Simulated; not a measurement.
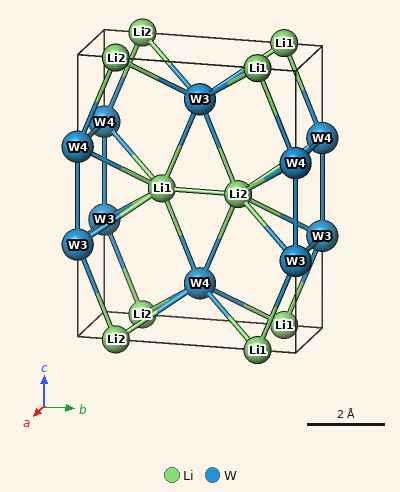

Fig. 1: The structure as given in the input (ball-and-stick view of the cell 2 times as large as that of the calculation, set on its symmetry axes, seen slightly off an axis; atoms are numbered from 1 in the order of the input).

# Run report: LiW, geometry relaxation (part 1 of 3)

The run: geometry relaxation of LiW (Immm, 4 atoms in the cell). Method and program: DFT PBE, scalar-relativistic, plane waves, PAW.

The structure was made by swapping elements on the sites of another compound; it need not be a known phase. The run did not end well. It belongs to a series of runs on one base structure; here: NaC type (Immm, No. 71). Figures and captions count atoms from 1; the log counts them from 0 in places.

Input file:
```yaml
crystal:
  lattice:
    - [-1.2735397666, 2.9454823112, 3.8020411594]
    - [1.2735397666, -2.9454823112, 3.8020411594]
    - [1.2735397666, 2.9454823112, -3.8020411594]
  atoms:
    - { symbol: Li, position: [0.825087154, 0.0, 0.825087154] }
    - { symbol: Li, position: [0.174912846, 0.0, 0.174912846] }
    - { symbol: W, position: [0.326434036, 0.326434036, 0.0] }
    - { symbol: W, position: [0.673565964, 0.673565964, 0.0] }
basis:
  ecutwfc: 420
kpoints:
  mp_grid: { grid: [20, 20, 20] }
hamiltonian:
  xc: pbe
scf:
  occupations: { method: gaussian, width: 0.1 }
output:
  forces: true
  stress: true
  eigenvalues: true
relax:
  adjacent_minimum: "off"
  f_tol: 0.01
  max_steps: 80
  cell: { stress_tol: 0.05 }
```

Hardware: 1 thread of Arm Neoverse V2, 112 GiB of memory available, shared host.

Run as:
```bash
dft run input.yaml --threads 1 --pin off --max-ram 2560MiB --backend cpu --events-out ev --progress --plain --runs-dir out
```

Output:
```
Engine: dft, aarch64-unknown-linux-gnu
Pseudopotentials: kind: paw
Pseudopotential: Li, paw, valence charge 3, recommended cutoff 420 eV (normal), Li.paw
Pseudopotential: W, paw, valence charge 14, recommended cutoff 420 eV (normal), W.paw
Functional definition: PBE
  parameter kappa = 0.804
  parameter beta = 0.06672455060314922
  exchange = pbe_x(kappa = kappa, mu = beta*pi^2/3)
  correlation = pbe_c(beta = beta)
Crystal: 4 atoms, lattice volume = 57.049 Å³
Basis set: ecut = 420 eV, 1129 PW (Γ), exchange–correlation on 72×72×72 points (8 copies of the dense FFT grid, shifted against one another)
Bands: 21, of which v1, the nominal top of the filled ones, is band 17 counted from 1 (16 counted from 0)
Symmetry: 8 space group operations
Space group: Immm (ITA 71), of the structure as read, at distance tolerance 3.8e-5 Å
k-points: 1166 of 8000
Non-local potential: Li, projectors of the file, l = 0: 3, l = 1: 2, l = 2: 1
Non-local potential: W, projectors of the file, l = 0: 3, l = 1: 2, l = 2: 2, l = 3: 1
PAW form: soft (Blöchl's): semilocal exchange-correlation on the pseudo side does not see the compensation charge
PAW one-centre angular grid: Li, 110 points (default); XC on 64 Gauss nodes
PAW one-centre angular grid: W, 590 points (default); XC on 64 Gauss nodes
Initial density: superposition of atomic densities (neutral atoms: chi_scale 0, normalization atom), corrected by the library's trained network
Initial wavefunctions: pseudopotential atomic-orbital guess
Functional: x = pbe(κ = 0.804, μ = 0.2195149727645171), c = pbe(β = 0.06672455060314922)
SCF iter   1: F=—  HF=-21175.842413 eV  |F-HF|=—  |Δ(HF+E_count)|=         —  Δρ=6.80e-3  dr2=2.14e-2  ethr=1.77e-3  ⟨swp⟩=5.1  Hψ=101796  notcnv=0
preconditioner: auto → none  [metal: Δε(μ)=0.001 eV  Ē_g=4.155 eV  σ=0.100 eV  W_gap=0.00  n_scr=8 (ndim 8)  ℏωp=18.4 eV  f_vac=0.000  D(μ)=2.37/eV (n_scr^D=24)  sad-step TF]
SCF iter   2: F=—  HF=-21175.839068 eV  |F-HF|=—  |Δ(HF+E_count)|=   3.34e-3  Δρ=3.95e-3  dr2=8.31e-3  ethr=6.28e-5  ⟨swp⟩=1.3  Hψ=35179  notcnv=0
SCF iter   3: F=—  HF=-21175.837189 eV  |F-HF|=—  |Δ(HF+E_count)|=   1.88e-3  Δρ=5.39e-4  dr2=3.36e-4  ethr=2.44e-5  ⟨swp⟩=2.0  Hψ=32599  notcnv=0
SCF iter   4: F=—  HF=-21175.837140 eV  |F-HF|=—  |Δ(HF+E_count)|=   4.85e-5  Δρ=2.30e-4  dr2=9.35e-5  ethr=9.88e-7  ⟨swp⟩=2.2  Hψ=36170  notcnv=0
SCF iter   5: F=—  HF=-21175.837109 eV  |F-HF|=—  |Δ(HF+E_count)|=   3.14e-5  Δρ=8.67e-5  dr2=6.99e-6  ethr=2.75e-7  ⟨swp⟩=2.0  Hψ=32574  notcnv=0
SCF iter   6: F=—  HF=-21175.837107 eV  |F-HF|=—  |Δ(HF+E_count)|=   1.53e-6  Δρ=2.64e-5  dr2=5.17e-7  ethr=2.06e-8  ⟨swp⟩=2.0  Hψ=31552  notcnv=0
SCF iter   7: F=-21175.837107 eV  HF=-21175.837107 eV  |F-HF|=4.84e-9  |Δ(HF+E_count)|=   9.56e-8  Δρ=6.41e-6  dr2=1.48e-8  ethr=2.94e-10  ⟨swp⟩=5.2  Hψ=88082  notcnv=0
SCF 1 converged in 7 iterations: F = -21175.837107 eV  dr2 = 1.48e-8
  greatest PAW one-centre occupation: 1.000 electrons in one spin orbital (limit 2), on the Li atom at site 1 (counted from 0), in its partial waves of l = 0
relax step   1: F+E_penalty+E_count = -21175.83710726 eV  Δ(F+E_penalty+E_count) = +0.000e0 eV  max|allowed force component| = 1.959e-2 eV/Å  Δτ_max = 0.0000 Å  P = +0.945 GPa  Ω = 57.049 Å³  (7 SCF iters, dr2 threshold 1.00e-7 eV, accepted)
Crystal: 4 atoms, lattice volume = 57.126 Å³
Initial density: handed on by an earlier stage of this run
Initial wavefunctions: those handed on with the density
iter 1 solved again at ethr=3.63e-5 eV; its pass at ethr=3.10e-3 eV (dr2=1.23e-2 eV) is discarded
SCF iter   1: F=—  HF=-21175.867110 eV  |F-HF|=—  |Δ(HF+E_count)|=         —  Δρ=3.71e-3  dr2=1.25e-2  ethr=3.63e-5  ⟨swp⟩=1.0  Hψ=137915  notcnv=0
preconditioner: auto → none  [metal: Δε(μ)=0.002 eV  Ē_g=4.081 eV  σ=0.100 eV  W_gap=0.01  n_scr=8 (ndim 8)  ℏωp=18.4 eV  f_vac=0.000  D(μ)=2.07/eV (n_scr^D=12)]
SCF iter   2: F=—  HF=-21175.863635 eV  |F-HF|=—  |Δ(HF+E_count)|=   3.48e-3  Δρ=1.41e-3  dr2=1.41e-3  ethr=3.63e-5  ⟨swp⟩=2.0  Hψ=32666  notcnv=0
SCF iter   3: F=—  HF=-21175.863403 eV  |F-HF|=—  |Δ(HF+E_count)|=   2.32e-4  Δρ=6.61e-4  dr2=2.54e-4  ethr=4.15e-6  ⟨swp⟩=2.0  Hψ=34785  notcnv=0
SCF iter   4: F=—  HF=-21175.863362 eV  |F-HF|=—  |Δ(HF+E_count)|=   4.12e-5  Δρ=2.64e-4  dr2=1.43e-5  ethr=7.48e-7  ⟨swp⟩=2.0  Hψ=32654  notcnv=0
iter 5 did not close the SCF: its close was put off for the readings that it lacked (scf_convergence_deferred on its scf_iter line)
SCF iter   5: F=-21175.863368 eV  HF=-21175.863368 eV  |F-HF|=6.11e-8  |Δ(HF+E_count)|=   6.10e-6  Δρ=2.14e-5  dr2=1.02e-7  ethr=4.22e-8  ⟨swp⟩=2.6  Hψ=42211  notcnv=0
SCF iter   6: F=-21175.863368 eV  HF=-21175.863368 eV  |F-HF|=2.50e-9  |Δ(HF+E_count)|=   7.36e-8  Δρ=3.53e-6  dr2=7.00e-9  ethr=3.00e-10  ⟨swp⟩=2.2  Hψ=83345  notcnv=0
the search or the solves at the SCF's close seem to have found levels that the self-consistency loop had missed (the run counts 3). By its estimate they hold under 1e-12 electrons; where the run keeps them, the occupations were computed again with them
SCF 2 converged in 6 iterations: F = -21175.863368 eV  dr2 = 7.00e-9
relax step   2: F+E_penalty+E_count = -21175.86336823 eV  Δ(F+E_penalty+E_count) = -2.626e-2 eV  max|allowed force component| = 8.776e-2 eV/Å  Δτ_max = 0.0159 Å  P = -0.871 GPa  Ω = 57.126 Å³  energy of the carried Pulay correction = -1.695e-5 eV  (6 SCF iters, dr2 threshold 4.00e-7 eV, accepted)
Crystal: 4 atoms, lattice volume = 56.614 Å³
Basis set: ecut = 420 eV, 1121 PW (Γ), exchange–correlation on 72×72×72 points (8 copies of the dense FFT grid, shifted against one another)
iter 1 solved again at ethr=1.61e-5 eV; its pass at ethr=3.10e-3 eV (dr2=5.48e-3 eV) is discarded
SCF iter   1: F=—  HF=-21175.871308 eV  |F-HF|=—  |Δ(HF+E_count)|=         —  Δρ=2.47e-3  dr2=5.49e-3  ethr=1.61e-5  ⟨swp⟩=1.0  Hψ=141628  notcnv=0
preconditioner: auto → none  [metal: Δε(μ)=0.003 eV  Ē_g=4.109 eV  σ=0.100 eV  W_gap=0.02  n_scr=8 (ndim 8)  ℏωp=18.5 eV  f_vac=0.000  D(μ)=1.92/eV (n_scr^D=8)]
SCF iter   2: F=—  HF=-21175.870210 eV  |F-HF|=—  |Δ(HF+E_count)|=   1.10e-3  Δρ=1.12e-3  dr2=1.01e-3  ethr=1.61e-5  ⟨swp⟩=2.0  Hψ=33936  notcnv=0
SCF iter   3: F=—  HF=-21175.869999 eV  |F-HF|=—  |Δ(HF+E_count)|=   2.11e-4  Δρ=6.15e-4  dr2=1.09e-4  ethr=2.98e-6  ⟨swp⟩=2.0  Hψ=34619  notcnv=0
SCF iter   4: F=—  HF=-21175.869997 eV  |F-HF|=—  |Δ(HF+E_count)|=   1.93e-6  Δρ=1.79e-4  dr2=7.69e-6  ethr=3.19e-7  ⟨swp⟩=2.3  Hψ=34215  notcnv=0
iter 5 did not close the SCF: its close was put off for the readings that it lacked (scf_convergence_deferred on its scf_iter line)
SCF iter   5: F=-21175.869999 eV  HF=-21175.869999 eV  |F-HF|=5.88e-8  |Δ(HF+E_count)|=   2.64e-6  Δρ=2.01e-5  dr2=9.48e-8  ethr=2.26e-8  ⟨swp⟩=2.4  Hψ=40760  notcnv=0
SCF iter   6: F=-21175.869999 eV  HF=-21175.869999 eV  |F-HF|=6.51e-10  |Δ(HF+E_count)|=   6.64e-8  Δρ=2.01e-6  dr2=2.26e-9  ethr=2.79e-10  ⟨swp⟩=2.3  Hψ=81255  notcnv=0
the search or the solves at the SCF's close seem to have found levels that the self-consistency loop had missed (the run counts 3). By its estimate they hold under 1e-12 electrons; where the run keeps them, the occupations were computed again with them
SCF 3 converged in 6 iterations: F = -21175.869999 eV  dr2 = 2.26e-9
relax step   3: F+E_penalty+E_count = -21175.86999946 eV  Δ(F+E_penalty+E_count) = -6.631e-3 eV  max|allowed force component| = 2.729e-1 eV/Å  Δτ_max = 0.0116 Å  P = +0.116 GPa  Ω = 56.614 Å³  energy of the carried Pulay correction = +9.546e-5 eV  (6 SCF iters, dr2 threshold 4.00e-7 eV, accepted)
Crystal: 4 atoms, lattice volume = 56.024 Å³
Basis set: ecut = 420 eV, 1097 PW (Γ), exchange–correlation on 72×72×72 points (8 copies of the dense FFT grid, shifted against one another)
iter 1 solved again at ethr=2.99e-5 eV; its pass at ethr=3.10e-3 eV (dr2=1.02e-2 eV) is discarded
SCF iter   1: F=—  HF=-21175.879582 eV  |F-HF|=—  |Δ(HF+E_count)|=         —  Δρ=2.75e-3  dr2=9.98e-3  ethr=2.99e-5  ⟨swp⟩=2.0  Hψ=126546  notcnv=0
preconditioner: auto → none  [metal: Δε(μ)=0.004 eV  Ē_g=4.126 eV  σ=0.100 eV  W_gap=0.02  n_scr=8 (ndim 8)  ℏωp=18.6 eV  f_vac=0.000  D(μ)=1.98/eV (n_scr^D=8)]
SCF iter   2: F=—  HF=-21175.877714 eV  |F-HF|=—  |Δ(HF+E_count)|=   1.87e-3  Δρ=1.23e-3  dr2=1.61e-3  ethr=2.93e-5  ⟨swp⟩=2.0  Hψ=32993  notcnv=0
SCF iter   3: F=—  HF=-21175.877342 eV  |F-HF|=—  |Δ(HF+E_count)|=   3.71e-4  Δρ=6.42e-4  dr2=8.54e-5  ethr=4.72e-6  ⟨swp⟩=2.0  Hψ=34770  notcnv=0
SCF iter   4: F=—  HF=-21175.877372 eV  |F-HF|=—  |Δ(HF+E_count)|=   3.03e-5  Δρ=1.71e-4  dr2=6.73e-6  ethr=2.51e-7  ⟨swp⟩=2.1  Hψ=32220  notcnv=0
iter 5 did not close the SCF: its close was put off for the readings that it lacked (scf_convergence_deferred on its scf_iter line)
SCF iter   5: F=-21175.877377 eV  HF=-21175.877377 eV  |F-HF|=1.17e-7  |Δ(HF+E_count)|=   4.48e-6  Δρ=2.37e-5  dr2=1.59e-7  ethr=1.98e-8  ⟨swp⟩=2.0  Hψ=32895  notcnv=0
SCF iter   6: F=-21175.877377 eV  HF=-21175.877377 eV  |F-HF|=9.31e-10  |Δ(HF+E_count)|=   1.34e-7  Δρ=2.90e-6  dr2=3.16e-9  ethr=4.67e-10  ⟨swp⟩=2.2  Hψ=91712  notcnv=0
the search or the solves at the SCF's close seem to have found levels that the self-consistency loop had missed (the run counts 2). By its estimate they hold under 1e-12 electrons; where the run keeps them, the occupations were computed again with them
SCF 4 converged in 6 iterations: F = -21175.877377 eV  dr2 = 3.16e-9
relax step   4: F+E_penalty+E_count = -21175.87737704 eV  Δ(F+E_penalty+E_count) = -7.378e-3 eV  max|allowed force component| = 1.262e-1 eV/Å  Δτ_max = 0.0225 Å  P = +0.291 GPa  Ω = 56.024 Å³  energy of the carried Pulay correction = +2.264e-4 eV  (6 SCF iters, dr2 threshold 4.00e-7 eV, accepted)
Crystal: 4 atoms, lattice volume = 55.940 Å³
Basis set: ecut = 420 eV, 1105 PW (Γ), exchange–correlation on 72×72×72 points (8 copies of the dense FFT grid, shifted against one another)
iter 1 solved again at ethr=1.88e-6 eV; its pass at ethr=3.10e-3 eV (dr2=6.38e-4 eV) is discarded
SCF iter   1: F=—  HF=-21175.881143 eV  |F-HF|=—  |Δ(HF+E_count)|=         —  Δρ=1.52e-3  dr2=8.78e-4  ethr=1.88e-6  ⟨swp⟩=2.3  Hψ=134998  notcnv=0
preconditioner: auto → none  [metal: Δε(μ)=0.002 eV  Ē_g=4.114 eV  σ=0.100 eV  W_gap=0.01  n_scr=8 (ndim 8)  ℏωp=18.6 eV  f_vac=0.000  D(μ)=2.07/eV (n_scr^D=12)]
SCF iter   2: F=—  HF=-21175.880948 eV  |F-HF|=—  |Δ(HF+E_count)|=   1.95e-4  Δρ=6.62e-4  dr2=9.47e-5  ethr=1.88e-6  ⟨swp⟩=2.0  Hψ=32028  notcnv=0
SCF iter   3: F=—  HF=-21175.880942 eV  |F-HF|=—  |Δ(HF+E_count)|=   6.29e-6  Δρ=1.81e-4  dr2=1.01e-5  ethr=2.79e-7  ⟨swp⟩=2.3  Hψ=34135  notcnv=0
SCF iter   4: F=—  HF=-21175.880943 eV  |F-HF|=—  |Δ(HF+E_count)|=   1.35e-6  Δρ=5.50e-5  dr2=3.75e-6  ethr=2.96e-8  ⟨swp⟩=2.0  Hψ=36978  notcnv=0
iter 5 did not close the SCF: its close was put off for the readings that it lacked (scf_convergence_deferred on its scf_iter line)
SCF iter   5: F=-21175.880942 eV  HF=-21175.880942 eV  |F-HF|=2.20e-9  |Δ(HF+E_count)|=   8.98e-7  Δρ=9.62e-6  dr2=2.83e-8  ethr=1.10e-8  ⟨swp⟩=2.0  Hψ=34002  notcnv=0
SCF iter   6: F=-21175.880942 eV  HF=-21175.880942 eV  |F-HF|=1.13e-10  |Δ(HF+E_count)|=   3.75e-9  Δρ=2.70e-6  dr2=1.73e-9  ethr=8.31e-11  ⟨swp⟩=2.0  Hψ=77072  notcnv=0
SCF 5 converged in 6 iterations: F = -21175.880942 eV  dr2 = 1.73e-9
relax step   5: F+E_penalty+E_count = -21175.88094224 eV  Δ(F+E_penalty+E_count) = -3.565e-3 eV  max|allowed force component| = 4.207e-2 eV/Å  Δτ_max = 0.0099 Å  P = +0.039 GPa  Ω = 55.940 Å³  energy of the carried Pulay correction = +2.450e-4 eV  (6 SCF iters, dr2 threshold 4.00e-7 eV, accepted)
Crystal: 4 atoms, lattice volume = 55.780 Å³
Basis set: ecut = 420 eV, 1089 PW (Γ), exchange–correlation on 72×72×72 points (8 copies of the dense FFT grid, shifted against one another)
iter 1 solved again at ethr=2.81e-6 eV; its pass at ethr=3.10e-3 eV (dr2=9.55e-4 eV) is discarded
SCF iter   1: F=—  HF=-21175.883536 eV  |F-HF|=—  |Δ(HF+E_count)|=         —  Δρ=1.64e-3  dr2=1.19e-3  ethr=2.81e-6  ⟨swp⟩=2.1  Hψ=134885  notcnv=0
preconditioner: auto → none  [metal: Δε(μ)=0.001 eV  Ē_g=4.110 eV  σ=0.100 eV  W_gap=0.00  n_scr=8 (ndim 8)  ℏωp=18.6 eV  f_vac=0.000  D(μ)=2.15/eV (n_scr^D=12)]
SCF iter   2: F=—  HF=-21175.883254 eV  |F-HF|=—  |Δ(HF+E_count)|=   2.82e-4  Δρ=7.05e-4  dr2=1.20e-4  ethr=2.81e-6  ⟨swp⟩=2.1  Hψ=32698  notcnv=0
SCF iter   3: F=—  HF=-21175.883249 eV  |F-HF|=—  |Δ(HF+E_count)|=   4.68e-6  Δρ=2.23e-4  dr2=1.97e-5  ethr=3.53e-7  ⟨swp⟩=2.0  Hψ=32428  notcnv=0
SCF iter   4: F=—  HF=-21175.883249 eV  |F-HF|=—  |Δ(HF+E_count)|=   3.89e-9  Δρ=8.43e-5  dr2=3.82e-6  ethr=5.79e-8  ⟨swp⟩=2.0  Hψ=35272  notcnv=0
iter 5 did not close the SCF: its close was put off for the readings that it lacked (scf_convergence_deferred on its scf_iter line)
SCF iter   5: F=-21175.883249 eV  HF=-21175.883249 eV  |F-HF|=1.53e-10  |Δ(HF+E_count)|=   3.44e-7  Δρ=1.66e-5  dr2=7.98e-8  ethr=1.12e-8  ⟨swp⟩=2.0  Hψ=32848  notcnv=0
SCF iter   6: F=-21175.883249 eV  HF=-21175.883249 eV  |F-HF|=9.86e-10  |Δ(HF+E_count)|=   1.72e-8  Δρ=3.60e-6  dr2=2.86e-9  ethr=2.35e-10  ⟨swp⟩=2.8  Hψ=80187  notcnv=0
SCF 6 converged in 6 iterations: F = -21175.883249 eV  dr2 = 2.86e-9
relax step   6: F+E_penalty+E_count = -21175.88324889 eV  Δ(F+E_penalty+E_count) = -2.307e-3 eV  max|allowed force component| = 2.508e-2 eV/Å  Δτ_max = 0.0095 Å  P = +0.085 GPa  Ω = 55.780 Å³  energy of the carried Pulay correction = +2.807e-4 eV  (6 SCF iters, dr2 threshold 4.00e-7 eV, accepted)
Crystal: 4 atoms, lattice volume = 55.128 Å³
iter 1 solved again at ethr=2.97e-5 eV; its pass at ethr=3.10e-3 eV (dr2=1.01e-2 eV) is discarded
SCF iter   1: F=—  HF=-21175.892684 eV  |F-HF|=—  |Δ(HF+E_count)|=         —  Δρ=4.91e-3  dr2=1.07e-2  ethr=2.97e-5  ⟨swp⟩=2.5  Hψ=152620  notcnv=0
preconditioner: auto → none  [metal: Δε(μ)=0.002 eV  Ē_g=4.111 eV  σ=0.100 eV  W_gap=0.01  n_scr=8 (ndim 8)  ℏωp=18.7 eV  f_vac=0.000  D(μ)=1.99/eV (n_scr^D=12)]
SCF iter   2: F=—  HF=-21175.890049 eV  |F-HF|=—  |Δ(HF+E_count)|=   2.64e-3  Δρ=2.05e-3  dr2=9.96e-4  ethr=2.97e-5  ⟨swp⟩=2.1  Hψ=32151  notcnv=0
SCF iter   3: F=—  HF=-21175.890114 eV  |F-HF|=—  |Δ(HF+E_count)|=   6.57e-5  Δρ=6.24e-4  dr2=1.20e-4  ethr=2.93e-6  ⟨swp⟩=2.1  Hψ=33655  notcnv=0
SCF iter   4: F=—  HF=-21175.890125 eV  |F-HF|=—  |Δ(HF+E_count)|=   1.05e-5  Δρ=1.94e-4  dr2=3.66e-5  ethr=3.52e-7  ⟨swp⟩=2.2  Hψ=40358  notcnv=0
SCF iter   5: F=—  HF=-21175.890117 eV  |F-HF|=—  |Δ(HF+E_count)|=   7.62e-6  Δρ=3.63e-5  dr2=6.36e-7  ethr=1.08e-7  ⟨swp⟩=2.0  Hψ=34301  notcnv=0
SCF iter   6: F=-21175.890117 eV  HF=-21175.890117 eV  |F-HF|=3.07e-9  |Δ(HF+E_count)|=   6.89e-9  Δρ=9.63e-6  dr2=1.98e-8  ethr=1.07e-9  ⟨swp⟩=5.1  Hψ=109017  notcnv=0
SCF 7 converged in 6 iterations: F = -21175.890117 eV  dr2 = 1.98e-8
relax step   7: F+E_penalty+E_count = -21175.89011733 eV  Δ(F+E_penalty+E_count) = -6.868e-3 eV  max|allowed force component| = 8.974e-2 eV/Å  Δτ_max = 0.0256 Å  P = +0.676 GPa  Ω = 55.128 Å³  energy of the carried Pulay correction = +4.276e-4 eV  (6 SCF iters, dr2 threshold 3.63e-7 eV, accepted)
Crystal: 4 atoms, lattice volume = 54.656 Å³
Basis set: ecut = 420 eV, 1093 PW (Γ), exchange–correlation on 72×72×72 points (8 copies of the dense FFT grid, shifted against one another)
iter 1 solved again at ethr=3.48e-5 eV; its pass at ethr=3.10e-3 eV (dr2=1.18e-2 eV) is discarded
SCF iter   1: F=—  HF=-21175.904320 eV  |F-HF|=—  |Δ(HF+E_count)|=         —  Δρ=5.26e-3  dr2=1.23e-2  ethr=3.48e-5  ⟨swp⟩=2.4  Hψ=154000  notcnv=0
preconditioner: auto → none  [metal: Δε(μ)=0.004 eV  Ē_g=4.105 eV  σ=0.100 eV  W_gap=0.02  n_scr=8 (ndim 8)  ℏωp=18.8 eV  f_vac=0.000  D(μ)=2.15/eV (n_scr^D=16)]
SCF iter   2: F=—  HF=-21175.901491 eV  |F-HF|=—  |Δ(HF+E_count)|=   2.83e-3  Δρ=2.24e-3  dr2=1.12e-3  ethr=3.48e-5  ⟨swp⟩=2.0  Hψ=32560  notcnv=0
SCF iter   3: F=—  HF=-21175.901589 eV  |F-HF|=—  |Δ(HF+E_count)|=   9.75e-5  Δρ=8.60e-4  dr2=2.85e-4  ethr=3.31e-6  ⟨swp⟩=2.0  Hψ=38564  notcnv=0
SCF iter   4: F=—  HF=-21175.901583 eV  |F-HF|=—  |Δ(HF+E_count)|=   5.43e-6  Δρ=3.05e-4  dr2=3.19e-5  ethr=8.38e-7  ⟨swp⟩=2.1  Hψ=36103  notcnv=0
SCF iter   5: F=—  HF=-21175.901584 eV  |F-HF|=—  |Δ(HF+E_count)|=   5.42e-7  Δρ=5.75e-5  dr2=7.74e-7  ethr=9.37e-8  ⟨swp⟩=2.0  Hψ=39414  notcnv=0
SCF iter   6: F=-21175.901584 eV  HF=-21175.901584 eV  |F-HF|=6.21e-9  |Δ(HF+E_count)|=   2.61e-7  Δρ=1.02e-5  dr2=1.92e-8  ethr=1.18e-9  ⟨swp⟩=6.1  Hψ=113083  notcnv=0
SCF 8 converged in 6 iterations: F = -21175.901584 eV  dr2 = 1.92e-8
relax step   8: F+E_penalty+E_count = -21175.90158410 eV  Δ(F+E_penalty+E_count) = -1.147e-2 eV  max|allowed force component| = 1.863e-1 eV/Å  Δτ_max = 0.0302 Å  P = +1.485 GPa  Ω = 54.656 Å³  energy of the carried Pulay correction = +5.348e-4 eV  (6 SCF iters, dr2 threshold 4.00e-7 eV, accepted)
Crystal: 4 atoms, lattice volume = 53.635 Å³
Basis set: ecut = 420 eV, 1069 PW (Γ), exchange–correlation on 72×72×72 points (8 copies of the dense FFT grid, shifted against one another)
iter 1 solved again at ethr=1.82e-4 eV; its pass at ethr=3.10e-3 eV (dr2=6.18e-2 eV) is discarded
```

Cost: the PBE cell relaxation behind this (4 atoms in its input) was stopped at its time limit after 16 min of wall time on one thread of Arm Neoverse V2. The machine was shared, so the time is rough. The program was a development build.
